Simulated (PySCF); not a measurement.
# C4H11AlCl3N: what the fields show

| atom | x (Å) | y (Å) | z (Å) |
| --- | --- | --- | --- |
| C | -0.1041 | 1.3562 | -0.9492 |
| N | -0.6337 | 0.2246 | -0.1736 |
| C | -1.8730 | 0.6216 | 0.5112 |
| C | -0.8942 | -0.9236 | -1.0546 |
| Al | 0.6650 | -0.2975 | 1.3466 |
| C | 2.4239 | -0.8477 | 0.4971 |
| Cl | 3.4285 | -1.2672 | 1.9274 |
| Cl | 2.3220 | -2.2926 | -0.5628 |
| Cl | 3.2542 | 0.4574 | -0.4110 |
| H | -0.8377 | 1.6791 | -1.7079 |
| H | 0.8313 | 1.0616 | -1.4418 |
| H | 0.1127 | 2.1930 | -0.2717 |
| H | -2.2482 | -0.2211 | 1.1082 |
| H | -2.6425 | 0.9187 | -0.2222 |
| H | -1.6669 | 1.4665 | 1.1825 |
| H | -1.6486 | -0.6607 | -1.8159 |
| H | -1.2595 | -1.7680 | -0.4547 |
| H | 0.0371 | -1.2302 | -1.5477 |
| H | -0.1135 | -1.5488 | 1.9598 |
| H | 0.7870 | 1.1020 | 2.1037 |

Geometry: PBE0-D3(BJ)/def2-SVP.

All numbers below come from PBE0/pcSseg-1, SCF density, gas phase, non-relativistic (PySCF 2.14.0).

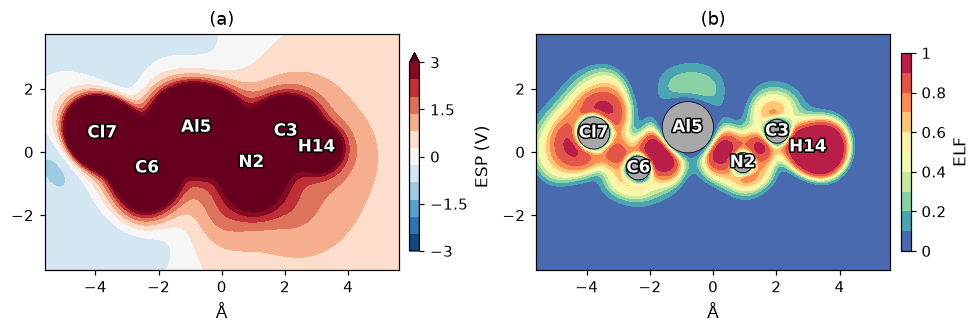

Figure 1. (a) electrostatic potential; (b) electron localisation function on the plane of atoms Al5, C6 and Cl7. Grey discs cover the atomic cores in the ELF map.

### Describe what can be read from this map.

- The plane passes through N, C, Al, Cl and H nuclei.
- C–N (1.47 Å): the ELF peaks at about 0.95 between the atoms (a covalent bond).
- C–Cl (1.80 Å): the ELF peaks at about 0.85 between the atoms, as expected for a covalent bond.
- C–Al (2.03 Å): the ELF peaks at about 1 between the atoms: a polar covalent bond.
- Al–N (2.07 Å): the ELF peaks at about 0.95 in the valence shell of N, 0.7 Å from its nucleus, and is about 0.80 at the midpoint.
- C–H (1.10 Å): the ELF climbs to about 1 towards the hydrogen, as it does in any bond to H: a covalent bond by its length.
- The ELF also peaks beside Cl7, away from the bonds: lone-pair regions.
- In this plane, outside the dense part of the molecule, the potential is most negative (−0.9 V) near Cl7.

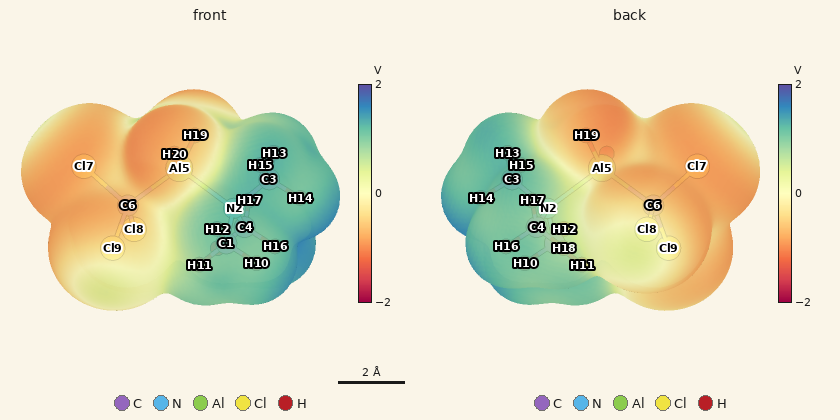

Figure 2. The molecular electrostatic potential painted on the density surface at 0.002 e/bohr³, seen from the front and from behind; red is negative and blue positive.

### Where is the surface potential most negative and most positive?

The most negative region (about −1.0 V, or −23 kcal/mol for a unit charge) lies over H19 and H20, the most positive (about +1.6 V, or +37 kcal/mol for a unit charge) over H10, H14 and H16. Cl7 shows a σ-hole: about +0.2 V at the tip opposite its bond, against about −0.8 V, or −18 kcal/mol for a unit charge on its flanks. Cl8 shows a σ-hole: about +0.4 V, or +9 kcal/mol for a unit charge at the tip opposite its bond, against about −0.5 V, or −12 kcal/mol for a unit charge on its flanks. Cl9 shows a σ-hole: about +0.4 V, or +9 kcal/mol for a unit charge at the tip opposite its bond, against about −0.5 V, or −12 kcal/mol for a unit charge on its flanks.

### What dipole moment does the calculation give?

Its dipole moment is 6.71 D.

Run time: the PBE0/pcSseg-1 NMR shielding run behind this (20 atoms in its input) took 71 s of wall time on one thread of Arm Neoverse V1, with a peak memory of 1.2 GiB. The host was shared with other jobs, which can slow a run.
